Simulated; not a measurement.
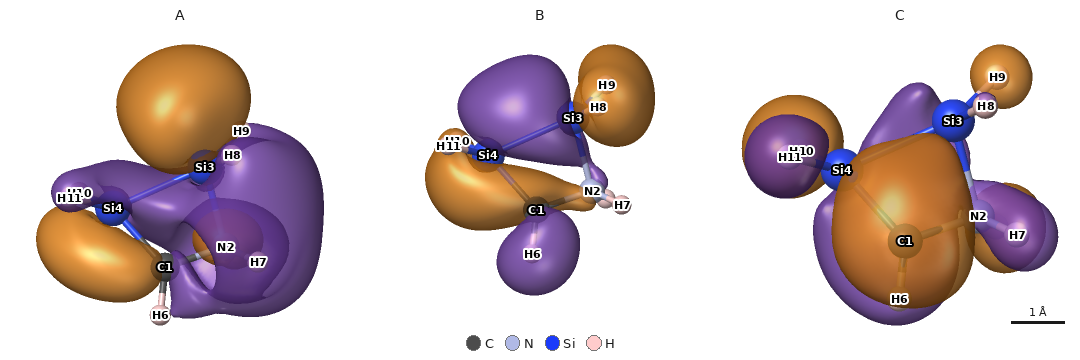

CH7NSi2. Three frontier orbitals at ±0.06 Å⁻³ᐟ² (orange and purple are the two phases), in no order.

Level of theory: RKS PBE-D4/6-31G* in the program.

Input file:

```
crystal:
  periodic: [false, false, false]
  atoms:
    - { symbol: C, position_ang: [-0.642, 0.896, -0.1133] }
    - { symbol: "N", position_ang: [0.7379, 0.8149, -0.5108] }
    - { symbol: Si, position_ang: [0.9651, -0.8676, -0.3903] }
    - { symbol: Si, position_ang: [-0.5748, -0.5586, 1.0905] }
    - { symbol: H, position_ang: [0.91043, 1.57378, 0.17908] }
    - { symbol: H, position_ang: [-1.4017, 0.8026, -0.9482] }
    - { symbol: H, position_ang: [0.9928, 1.1619, -1.4386] }
    - { symbol: H, position_ang: [0.6866, -1.4545, -1.6924] }
    - { symbol: H, position_ang: [2.3861, -1.0945, 0.1376] }
    - { symbol: H, position_ang: [-0.2777, -0.1952, 2.5161] }
    - { symbol: H, position_ang: [-1.8703, -1.4357, 1.0093] }
basis:
  gaussian: { orbitals: "6-31G*" }
hamiltonian:
  xc: pbe
  dispersion: d4
relax:
  f_tol: 0.02
  max_steps: 50
output:
  orbitals: {}
```

Launched as:

```sh
dft run input.yaml --threads 2 --pin off --max-ram 3072MiB --backend cpu --events-out ev --progress --plain --runs-dir out
```

The fields are those of the relaxed geometry.

**Order the three orbitals by energy and name them.**

B is the HOMO−1 (−6.25 eV). It lies mainly on Si3 (about 30 %), Si4 (about 30 %), C1 (about 15 %), H6 (about 5 %) and H9 (about 5 %). C is the HOMO (−3.50 eV). Its weight (Hirshfeld) is mainly on C1 (about 55 %), Si4 (about 15 %) and N2 (about 5 %). A is the LUMO (−1.30 eV). Its weight (Hirshfeld) is mainly on Si3 (about 50 %), Si4 (about 15 %) and N2 (about 10 %).

**What is the HOMO–LUMO gap?**

2.20 eV between the orbital energies.

Time and hardware: the PBE-D4/6-31G* relaxation behind this (11 atoms in its input) took 25 s of wall time on 2 threads of Arm Neoverse V2, with a peak memory of 0.13 GiB. The host was shared, and the program was a development build.
